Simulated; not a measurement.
# Electrostatic potential of blue phosphorene under honeycomb ZnO

Blue phosphorene under honeycomb ZnO between vacuum on both sides (PBE-D3(BJ), 18 × 18 k-points in the plane). The curve is the electrostatic potential energy of an electron, averaged over planes parallel to the surface; zero is the valence edge.

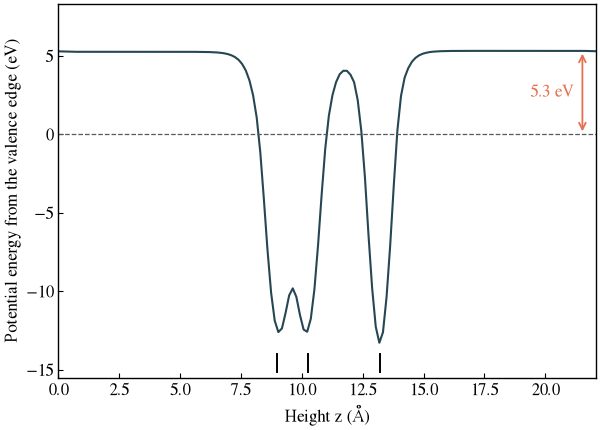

Away from the layers the potential is flat, and its height above the valence edge is the ionisation energy: 5.3 eV on both faces. The ticks at the foot mark the three atomic layers, 4.2 Å from the first to the last. Near the atoms the curve depends on how their cores are smoothed; only its flat parts count here. PBE puts the valence edge too high as a rule, so measured ionisation energies tend to be larger. Both sheets share one cell in the plane, so at least one of them is strained.

Unless a measurement is named, the values are calculated.

Measured cost: 24 s on 2 threads of Arm Neoverse N1, shared host (SCF, bands and DOS, PBE-D3(BJ), ZnP2O, 4 atoms, k-mesh 18×18×1, cutoff 420 eV).
